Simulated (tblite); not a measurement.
Run report: C$_{6}$H$_{11}$ClOSi, geometry relaxation

System: C$_{6}$H$_{11}$ClOSi.
Method: GFN2-xTB geometry optimisation, gas phase (tblite 0.8.0).

It belongs to a series of runs on one base structure; here: constitutional isomer.

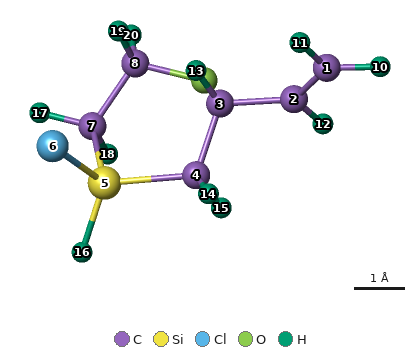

*The structure as given in the input (ball-and-stick view, seen at a tilt; atoms are numbered from 1 in the order of the input).*

## Input file
```
{"job": {"kind": "relax", "xc": "GFN2-xTB", "basis": "xTB"}, "charge": 0, "multiplicity": 1}
C      3.286800     0.064200     0.157600
C      2.144800    -0.433900    -0.367400
C      0.774500     0.034800    -0.014400
C     -0.006900    -1.053000     0.717500
Si    -1.788200    -0.544800     1.007700
Cl    -1.880800     0.811200     2.533600
C     -2.222700     0.314800    -0.610800
C     -1.045100     1.148300    -1.121100
O      0.132800     0.339400    -1.267800
H      4.242300    -0.321700    -0.138700
H      3.262300     0.875000     0.879600
H      2.215700    -1.245000    -1.086300
H      0.827400     0.955300     0.596400
H      0.480500    -1.302300     1.677200
H     -0.028200    -1.968500     0.125300
H     -2.690200    -1.677800     1.337300
H     -3.112700     0.941300    -0.489500
H     -2.458300    -0.472800    -1.342000
H     -0.843000     2.016100    -0.483500
H     -1.296200     1.530100    -2.113800
```

The first line tells a small driver script what to run in tblite; the rest is the geometry in Å.

Machine: 1 CPU thread, shared host.

Command:
```bash
OMP_NUM_THREADS=1 python <driver script> task.json out
```

## Log
```
step      E/eV     max force
  0    -783.81904    2.076
  1    -783.88221    1.762
  2    -783.91558    0.321
  3    -783.92570    0.272
  4    -783.93990    0.247
  5    -783.94467    0.161
  6    -783.95087    0.142
  7    -783.95372    0.125
  8    -783.95574    0.092
  9    -783.95674    0.099
 10    -783.95745    0.073
 11    -783.95800    0.052
 12    -783.95844    0.059
 13    -783.95873    0.041
 14    -783.95890    0.024
 15    -783.95902    0.029
 16    -783.95916    0.033
 17    -783.95931    0.035
 18    -783.95947    0.028
 19    -783.95962    0.035
 20    -783.95977    0.034
 21    -783.95992    0.035
 22    -783.96008    0.032
 23    -783.96024    0.031
 24    -783.96039    0.031
 25    -783.96052    0.029
 26    -783.96062    0.023
 27    -783.96070    0.024
 28    -783.96080    0.025
 29    -783.96091    0.023
 30    -783.96101    0.027
 31    -783.96108    0.025
 32    -783.96115    0.024
 33    -783.96124    0.024
 34    -783.96134    0.028
 35    -783.96143    0.023
 36    -783.96150    0.024
 37    -783.96158    0.025
 38    -783.96170    0.035
 39    -783.96186    0.041
 40    -783.96201    0.035
 41    -783.96213    0.027
 42    -783.96225    0.024
 43    -783.96239    0.038
 44    -783.96254    0.037
 45    -783.96269    0.027
 46    -783.96280    0.025
 47    -783.96291    0.026
 48    -783.96303    0.034
 49    -783.96314    0.027
 50    -783.96321    0.022
 51    -783.96326    0.022
 52    -783.96333    0.025
 53    -783.96341    0.030
 54    -783.96348    0.021
 55    -783.96353    0.018
 56    -783.96357    0.018
 57    -783.96361    0.022
 58    -783.96366    0.020
 59    -783.96370    0.014
 60    -783.96372    0.013
 61    -783.96375    0.014
 62    -783.96379    0.018
 63    -783.96383    0.017
 64    -783.96386    0.012
 65    -783.96389    0.011
 66    -783.96392    0.014
 67    -783.96395    0.019
 68    -783.96399    0.016
 69    -783.96402    0.011
 70    -783.96403    0.012
 71    -783.96405    0.010
 72    -783.96407    0.016
 73    -783.96410    0.016
 74    -783.96413    0.014
 75    -783.96417    0.019
 76    -783.96420    0.017
 77    -783.96424    0.016
 78    -783.96430    0.017
 79    -783.96436    0.018
 80    -783.96442    0.022
 81    -783.96447    0.020
 82    -783.96452    0.015
 83    -783.96458    0.020
 84    -783.96464    0.022
 85    -783.96470    0.019
 86    -783.96474    0.012
 87    -783.96477    0.012
 88    -783.96479    0.014
 89    -783.96480    0.011
 90    -783.96483    0.008
```

## Trajectory as extended XYZ (Å, eV, eV/Å), 11 of the 91 frames kept, from step=0 to step=90
```
20
Properties=species:S:1:pos:R:3:forces:R:3 step=0 energy=-783.81904
C     3.2868    0.0642    0.1576   -1.7470  -0.3570  -0.5060
C     2.1448   -0.4339   -0.3674    1.9240   0.3880   0.6750
C     0.7745    0.0348   -0.0144   -0.2570   0.1780  -0.7500
C    -0.0069   -1.0530    0.7175    0.2830  -0.5630   0.7800
Si   -1.7882   -0.5448    1.0077   -0.5920   0.0670   0.6820
Cl   -1.8808    0.8112    2.5336    0.0060  -0.1600  -0.1440
C    -2.2227    0.3148   -0.6108   -0.4830  -0.0560  -0.0540
C    -1.0451    1.1483   -1.1211    0.3300  -0.6740  -0.3050
O     0.1328    0.3394   -1.2678   -0.4760   0.7440   0.4830
H     4.2423   -0.3217   -0.1387    0.0880   0.0090   0.0510
H     3.2623    0.8750    0.8796    0.0740  -0.2390  -0.2000
H     2.2157   -1.2450   -1.0863   -0.2120   0.1860   0.1030
H     0.8274    0.9553    0.5964    0.0000  -0.1900  -0.0510
H     0.4805   -1.3023    1.6772    0.0370   0.1190  -0.4190
H    -0.0282   -1.9685    0.1253    0.2820   0.0500  -0.1040
H    -2.6902   -1.6778    1.3373    0.2560   0.2890  -0.1010
H    -3.1127    0.9413   -0.4895    0.1580  -0.0170  -0.2170
H    -2.4583   -0.4728   -1.3420    0.0590   0.4070   0.0210
H    -0.8430    2.0161   -0.4835    0.0240  -0.1000   0.1860
H    -1.2962    1.5301   -2.1138    0.2450  -0.0810  -0.1290
20
Properties=species:S:1:pos:R:3:forces:R:3 step=9 energy=-783.95674
C     3.2573    0.0626    0.1509    0.0100  -0.0220  -0.0030
C     2.1499   -0.4358   -0.3648    0.0200   0.0200   0.0030
C     0.7636    0.0334   -0.0287    0.0290   0.0020   0.0170
C     0.0027   -1.0699    0.7323   -0.0020   0.0100   0.0060
Si   -1.7982   -0.5325    1.0349   -0.0130   0.0150  -0.0030
Cl   -1.8844    0.8141    2.5506    0.0140  -0.0690  -0.0690
C    -2.2450    0.3149   -0.6107   -0.0010  -0.0300   0.0080
C    -1.0454    1.1250   -1.1191   -0.0390  -0.0020   0.0030
O     0.1289    0.3647   -1.2524   -0.0080   0.0040   0.0140
H     4.2278   -0.3174   -0.1212   -0.0100  -0.0100   0.0030
H     3.2525    0.8667    0.8692   -0.0580  -0.0110  -0.0090
H     2.1852   -1.2359   -1.0909   -0.0210   0.0140   0.0010
H     0.8234    0.9344    0.6046   -0.0030   0.0030   0.0060
H     0.5388   -1.2911    1.6538    0.0290   0.0050   0.0360
H     0.0228   -1.9723    0.1206    0.0050  -0.0070   0.0060
H    -2.6792   -1.6623    1.3392    0.0310   0.0440   0.0090
H    -3.1125    0.9701   -0.5330    0.0380   0.0160   0.0010
H    -2.4768   -0.4414   -1.3600   -0.0350  -0.0150   0.0000
H    -0.8672    1.9839   -0.4521    0.0070  -0.0130  -0.0290
H    -1.2495    1.4994   -2.1262    0.0090   0.0480  -0.0010
20
Properties=species:S:1:pos:R:3:forces:R:3 step=18 energy=-783.95947
C     3.2539    0.0585    0.1515   -0.0010  -0.0070   0.0100
C     2.1474   -0.4357   -0.3682    0.0170   0.0080  -0.0080
C     0.7649    0.0360   -0.0278    0.0020  -0.0100   0.0080
C     0.0104   -1.0693    0.7373   -0.0160   0.0010  -0.0070
Si   -1.7930   -0.5368    1.0264   -0.0140   0.0170   0.0070
Cl   -1.8772    0.8053    2.5413    0.0080  -0.0090  -0.0190
C    -2.2463    0.3124   -0.6169   -0.0060  -0.0080   0.0170
C    -1.0463    1.1232   -1.1232   -0.0190  -0.0020   0.0090
O     0.1297    0.3651   -1.2521   -0.0130  -0.0090   0.0060
H     4.2260   -0.3195   -0.1139    0.0070  -0.0110  -0.0040
H     3.2352    0.8612    0.8701   -0.0070   0.0080   0.0180
H     2.1748   -1.2325   -1.0970    0.0040  -0.0060  -0.0120
H     0.8241    0.9362    0.6068    0.0000   0.0060  -0.0110
H     0.5462   -1.2848    1.6622   -0.0040   0.0240  -0.0130
H     0.0351   -1.9738    0.1290    0.0170  -0.0110   0.0070
H    -2.6746   -1.6587    1.3449    0.0060  -0.0040  -0.0060
H    -3.1054    0.9772   -0.5296    0.0100  -0.0040   0.0070
H    -2.4944   -0.4416   -1.3641    0.0040   0.0190  -0.0060
H    -0.8702    1.9787   -0.4523    0.0030   0.0040   0.0000
H    -1.2453    1.5095   -2.1274    0.0020  -0.0060   0.0000
20
Properties=species:S:1:pos:R:3:forces:R:3 step=27 energy=-783.96070
C     3.2503    0.0519    0.1584   -0.0020   0.0030   0.0050
C     2.1474   -0.4353   -0.3750    0.0070   0.0030  -0.0130
C     0.7646    0.0353   -0.0351   -0.0070  -0.0060   0.0060
C     0.0151   -1.0677    0.7374   -0.0060  -0.0010   0.0130
Si   -1.7920   -0.5444    1.0186    0.0000   0.0100   0.0060
Cl   -1.8638    0.8041    2.5284   -0.0070  -0.0050   0.0000
C    -2.2516    0.3142   -0.6167    0.0010   0.0010   0.0060
C    -1.0498    1.1223   -1.1223   -0.0080   0.0020  -0.0110
O     0.1225    0.3592   -1.2566   -0.0030   0.0020   0.0010
H     4.2244   -0.3236   -0.1028    0.0070  -0.0090   0.0000
H     3.2231    0.8488    0.8831    0.0110   0.0060   0.0210
H     2.1772   -1.2257   -1.1102    0.0060  -0.0100  -0.0180
H     0.8250    0.9384    0.5951   -0.0060   0.0040  -0.0030
H     0.5447   -1.2582    1.6710    0.0130  -0.0050  -0.0040
H     0.0576   -1.9825    0.1455    0.0010   0.0050   0.0090
H    -2.6696   -1.6675    1.3429    0.0030  -0.0020  -0.0080
H    -3.1055    0.9833   -0.5144    0.0030  -0.0030  -0.0110
H    -2.5069   -0.4281   -1.3728   -0.0090   0.0030   0.0120
H    -0.8693    1.9771   -0.4517    0.0080  -0.0070   0.0000
H    -1.2483    1.5093   -2.1259   -0.0110   0.0100  -0.0130
20
Properties=species:S:1:pos:R:3:forces:R:3 step=36 energy=-783.96150
C     3.2490    0.0450    0.1672   -0.0010   0.0010   0.0010
C     2.1488   -0.4306   -0.3829    0.0030  -0.0050  -0.0020
C     0.7636    0.0353   -0.0443    0.0000  -0.0010   0.0060
C     0.0212   -1.0637    0.7417    0.0000  -0.0020   0.0050
Si   -1.7889   -0.5441    1.0177    0.0050   0.0020   0.0010
Cl   -1.8658    0.8026    2.5289   -0.0090  -0.0130   0.0000
C    -2.2565    0.3173   -0.6145    0.0020   0.0020   0.0040
C    -1.0543    1.1200   -1.1267    0.0010   0.0000  -0.0040
O     0.1135    0.3499   -1.2645    0.0080   0.0070   0.0020
H     4.2235   -0.3314   -0.0923    0.0030  -0.0070  -0.0010
H     3.2224    0.8313    0.9037   -0.0050   0.0000   0.0120
H     2.1851   -1.2124   -1.1274   -0.0070  -0.0010  -0.0160
H     0.8220    0.9420    0.5808   -0.0030   0.0100  -0.0070
H     0.5553   -1.2413    1.6753   -0.0030   0.0130   0.0090
H     0.0690   -1.9874    0.1645   -0.0090   0.0110  -0.0190
H    -2.6619   -1.6744    1.3305    0.0020   0.0040   0.0040
H    -3.1066    0.9906   -0.5088    0.0000   0.0000   0.0090
H    -2.5227   -0.4237   -1.3682    0.0090   0.0010   0.0060
H    -0.8645    1.9728   -0.4561   -0.0010  -0.0050   0.0050
H    -1.2572    1.5128   -2.1275    0.0030  -0.0170  -0.0130
20
Properties=species:S:1:pos:R:3:forces:R:3 step=45 energy=-783.96269
C     3.2461    0.0263    0.1826    0.0000   0.0000   0.0000
C     2.1501   -0.4221   -0.3980    0.0100  -0.0040   0.0100
C     0.7653    0.0433   -0.0576    0.0050  -0.0010   0.0080
C     0.0309   -1.0468    0.7470    0.0030  -0.0160   0.0020
Si   -1.7827   -0.5433    1.0199   -0.0060   0.0110   0.0170
Cl   -1.8866    0.7867    2.5433    0.0000  -0.0020   0.0030
C    -2.2579    0.3205   -0.6074   -0.0150  -0.0060   0.0010
C    -1.0571    1.1126   -1.1370   -0.0090   0.0020  -0.0030
O     0.1063    0.3376   -1.2766    0.0100   0.0120  -0.0030
H     4.2220   -0.3480   -0.0740    0.0020  -0.0090  -0.0080
H     3.2135    0.7881    0.9445   -0.0030  -0.0020   0.0100
H     2.1875   -1.1784   -1.1686   -0.0040   0.0030  -0.0020
H     0.8215    0.9592    0.5540    0.0120   0.0100   0.0040
H     0.5670   -1.2086    1.6818    0.0100   0.0030   0.0120
H     0.0813   -1.9762    0.1803    0.0060  -0.0180  -0.0160
H    -2.6471   -1.6832    1.3183   -0.0040  -0.0130   0.0110
H    -3.1012    0.9997   -0.4894   -0.0080   0.0110  -0.0060
H    -2.5404   -0.4202   -1.3545    0.0020  -0.0060  -0.0140
H    -0.8590    1.9672   -0.4714    0.0010   0.0200  -0.0180
H    -1.2646    1.4961   -2.1402   -0.0120   0.0040  -0.0060
20
Properties=species:S:1:pos:R:3:forces:R:3 step=54 energy=-783.96348
C     3.2453    0.0104    0.1949   -0.0050  -0.0040  -0.0030
C     2.1508   -0.4160   -0.4050    0.0060   0.0080  -0.0040
C     0.7668    0.0508   -0.0629    0.0010   0.0070  -0.0010
C     0.0381   -1.0379    0.7497    0.0010   0.0000   0.0000
Si   -1.7793   -0.5441    1.0224   -0.0020   0.0160   0.0130
Cl   -1.9000    0.7738    2.5559    0.0080  -0.0020  -0.0090
C    -2.2597    0.3233   -0.6028   -0.0110  -0.0080   0.0000
C    -1.0620    1.1115   -1.1462   -0.0060   0.0000  -0.0010
O     0.1036    0.3383   -1.2816    0.0030   0.0040  -0.0100
H     4.2206   -0.3634   -0.0653    0.0000  -0.0070   0.0010
H     3.2104    0.7515    0.9771    0.0050  -0.0040   0.0010
H     2.1870   -1.1519   -1.1949    0.0030  -0.0010   0.0000
H     0.8274    0.9705    0.5424   -0.0120   0.0060   0.0160
H     0.5770   -1.1892    1.6849    0.0010  -0.0010   0.0060
H     0.0947   -1.9709    0.1887    0.0000  -0.0040  -0.0050
H    -2.6344   -1.6923    1.3201    0.0010  -0.0020  -0.0040
H    -3.1007    1.0055   -0.4834   -0.0040   0.0050   0.0100
H    -2.5497   -0.4174   -1.3473    0.0040  -0.0140  -0.0080
H    -0.8628    1.9779   -0.4965   -0.0010   0.0050   0.0040
H    -1.2782    1.4804   -2.1533    0.0080  -0.0020  -0.0060
20
Properties=species:S:1:pos:R:3:forces:R:3 step=63 energy=-783.96383
C     3.2459    0.0004    0.2015   -0.0060  -0.0050   0.0040
C     2.1505   -0.4088   -0.4084    0.0020   0.0010   0.0030
C     0.7666    0.0575   -0.0641   -0.0010   0.0040  -0.0020
C     0.0420   -1.0329    0.7498   -0.0020   0.0000   0.0020
Si   -1.7760   -0.5428    1.0228    0.0000   0.0070   0.0140
Cl   -1.8966    0.7731    2.5583    0.0050  -0.0060  -0.0150
C    -2.2615    0.3221   -0.6022   -0.0050  -0.0050   0.0030
C    -1.0668    1.1113   -1.1515    0.0020   0.0000   0.0020
O     0.1024    0.3429   -1.2827    0.0030  -0.0060  -0.0130
H     4.2187   -0.3790   -0.0601   -0.0010   0.0000  -0.0010
H     3.2142    0.7299    0.9944    0.0050   0.0010   0.0040
H     2.1862   -1.1349   -1.2075   -0.0060   0.0030  -0.0020
H     0.8224    0.9762    0.5433    0.0080   0.0100   0.0010
H     0.5810   -1.1794    1.6858    0.0030  -0.0040   0.0030
H     0.1016   -1.9675    0.1916    0.0010   0.0000  -0.0060
H    -2.6253   -1.6960    1.3180   -0.0040   0.0020   0.0010
H    -3.1024    1.0036   -0.4781   -0.0050   0.0040  -0.0030
H    -2.5538   -0.4202   -1.3442    0.0020  -0.0080  -0.0050
H    -0.8715    1.9833   -0.5082    0.0020   0.0050   0.0100
H    -1.2827    1.4721   -2.1618   -0.0030  -0.0020   0.0030
20
Properties=species:S:1:pos:R:3:forces:R:3 step=72 energy=-783.96407
C     3.2463   -0.0070    0.2077   -0.0020  -0.0010  -0.0020
C     2.1496   -0.4031   -0.4085    0.0040   0.0010  -0.0010
C     0.7666    0.0641   -0.0636   -0.0030  -0.0010  -0.0030
C     0.0444   -1.0290    0.7495   -0.0040  -0.0030   0.0010
Si   -1.7744   -0.5427    1.0233    0.0020   0.0040   0.0150
Cl   -1.8882    0.7783    2.5540   -0.0030  -0.0020  -0.0050
C    -2.2631    0.3181   -0.6025   -0.0010  -0.0030   0.0010
C    -1.0706    1.1101   -1.1523    0.0060   0.0020  -0.0020
O     0.1016    0.3462   -1.2825    0.0040  -0.0050  -0.0100
H     4.2164   -0.3907   -0.0573    0.0060   0.0000   0.0000
H     3.2206    0.7157    1.0071   -0.0060  -0.0050   0.0020
H     2.1814   -1.1212   -1.2150    0.0060   0.0000  -0.0010
H     0.8225    0.9838    0.5425    0.0000   0.0010   0.0040
H     0.5846   -1.1784    1.6844    0.0000   0.0020   0.0000
H     0.1052   -1.9614    0.1878    0.0010  -0.0010  -0.0040
H    -2.6242   -1.6955    1.3196    0.0020   0.0050   0.0060
H    -3.1053    0.9984   -0.4803   -0.0080  -0.0020  -0.0010
H    -2.5528   -0.4265   -1.3434    0.0000  -0.0040  -0.0060
H    -0.8777    1.9836   -0.5103   -0.0040   0.0050   0.0070
H    -1.2881    1.4678   -2.1633    0.0000   0.0050   0.0000
20
Properties=species:S:1:pos:R:3:forces:R:3 step=81 energy=-783.96447
C     3.2464   -0.0231    0.2189   -0.0110   0.0110  -0.0120
C     2.1510   -0.3961   -0.4141    0.0040   0.0060  -0.0030
C     0.7677    0.0721   -0.0684   -0.0010  -0.0020   0.0020
C     0.0481   -1.0230    0.7449   -0.0050  -0.0010   0.0000
Si   -1.7703   -0.5380    1.0262    0.0010   0.0000   0.0090
Cl   -1.8796    0.7964    2.5459    0.0020  -0.0010  -0.0090
C    -2.2648    0.3075   -0.6059   -0.0010   0.0000   0.0030
C    -1.0777    1.1110   -1.1515    0.0040  -0.0010  -0.0010
O     0.0998    0.3552   -1.2856    0.0060  -0.0030  -0.0030
H     4.2162   -0.4054   -0.0506   -0.0080  -0.0040   0.0090
H     3.2202    0.6816    1.0344   -0.0040  -0.0040  -0.0010
H     2.1850   -1.0980   -1.2349   -0.0040   0.0080  -0.0020
H     0.8223    0.9916    0.5381    0.0100  -0.0020   0.0070
H     0.5908   -1.1745    1.6782    0.0010   0.0020  -0.0050
H     0.1099   -1.9529    0.1790   -0.0110  -0.0070   0.0080
H    -2.6212   -1.6845    1.3416    0.0050  -0.0050   0.0000
H    -3.1161    0.9775   -0.4899   -0.0010   0.0090   0.0010
H    -2.5438   -0.4425   -1.3455    0.0120  -0.0060  -0.0020
H    -0.8922    1.9822   -0.5037    0.0020   0.0000   0.0010
H    -1.2968    1.4736   -2.1603   -0.0010   0.0000   0.0000
20
Properties=species:S:1:pos:R:3:forces:R:3 step=90 energy=-783.96483
C     3.2429   -0.0352    0.2272   -0.0070  -0.0020  -0.0010
C     2.1506   -0.3887   -0.4222    0.0030  -0.0010   0.0000
C     0.7680    0.0780   -0.0733   -0.0010  -0.0030   0.0030
C     0.0504   -1.0179    0.7417   -0.0030   0.0000   0.0030
Si   -1.7671   -0.5338    1.0301    0.0050  -0.0030   0.0060
Cl   -1.8725    0.8137    2.5377    0.0010   0.0020  -0.0020
C    -2.2643    0.2993   -0.6074   -0.0020   0.0000   0.0020
C    -1.0827    1.1120   -1.1510    0.0060  -0.0010   0.0000
O     0.0989    0.3636   -1.2887    0.0040  -0.0050   0.0010
H     4.2120   -0.4201   -0.0405   -0.0010   0.0050   0.0020
H     3.2134    0.6508    1.0583   -0.0020  -0.0040  -0.0030
H     2.1862   -1.0714   -1.2586   -0.0020   0.0010  -0.0010
H     0.8256    0.9955    0.5363   -0.0040   0.0010   0.0000
H     0.5979   -1.1686    1.6722   -0.0020  -0.0020  -0.0020
H     0.1075   -1.9493    0.1774    0.0030   0.0040   0.0010
H    -2.6127   -1.6804    1.3597    0.0050   0.0020  -0.0040
H    -3.1221    0.9619   -0.4985   -0.0060   0.0040   0.0000
H    -2.5308   -0.4570   -1.3452    0.0020  -0.0030  -0.0030
H    -0.9017    1.9814   -0.4997    0.0010   0.0050  -0.0020
H    -1.3048    1.4768   -2.1584   -0.0010   0.0010   0.0020
```

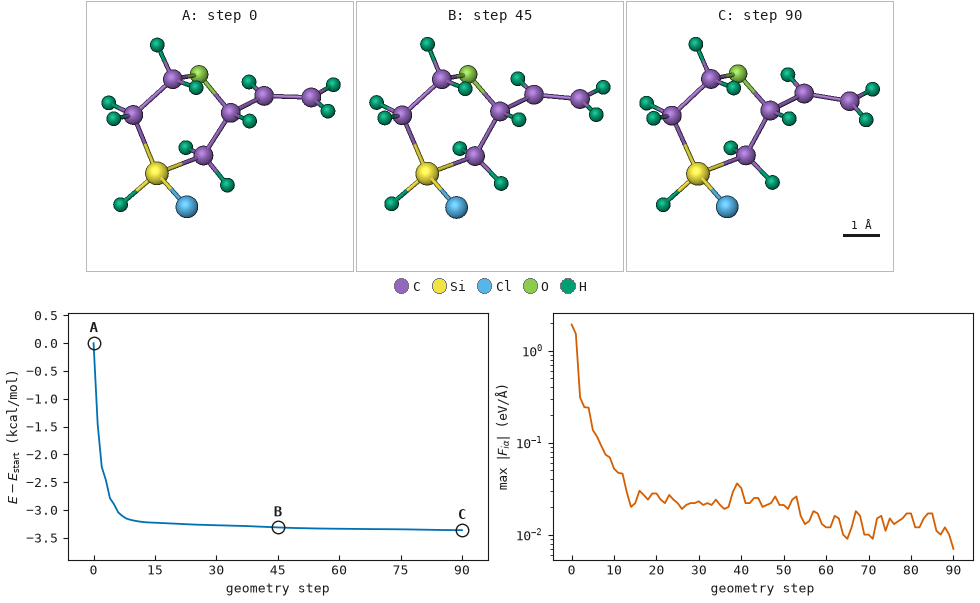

*Frames of the relaxation (ball-and-stick view, seen at a tilt) above the curves, on which the letters mark them (steps are counted from 0).*

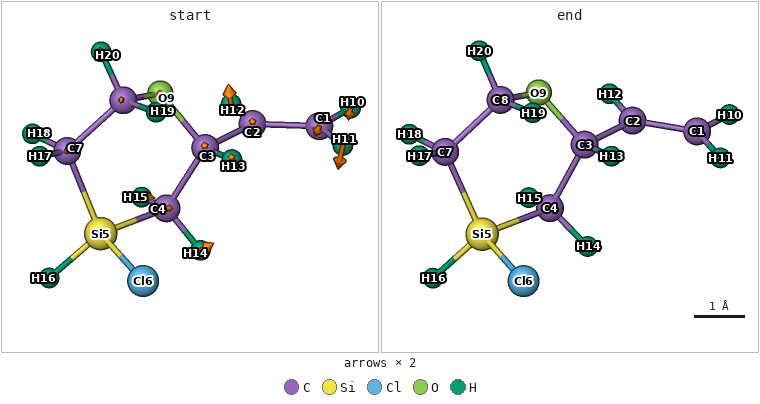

*Before (left) and after (right) the relaxation, at one scale (ball-and-stick view, seen at a tilt). The orange arrows give the displacements, magnified 2 times.*

Over 90 geometry steps the energy falls by 3.36 kcal/mol. Largest force component: 1.9 eV/Å at the start, 0.007 eV/Å at the end. The largest move after the best rigid fit is that of H11, 0.29 Å. By element the largest moves are H 0.29 Å, C 0.13 Å, O 0.05 Å, Si 0.03 Å, Cl 0.01 Å. Among the contacts that change: C1–C2 1.352 → 1.319 Å, C8–O9 1.436 → 1.405 Å, C4–Si5 1.875 → 1.903 Å, C3–O9 1.441 → 1.416 Å. Among the angles that change: Si5–C4–H15 107.0° → 110.2°, C1–C2–H12 118.5° → 121.6°, C3–C2–H12 116.8° → 114.0°. (Atoms are counted from 1 in the order of the input.)

## Summary

```tsv
quantity	value
outcome	converged
total energy	−783.9648 eV
wall time	1.5 s
peak memory	0.18 GiB
```

Hardware: one thread of Arm Neoverse N1. The machine was shared with other jobs.
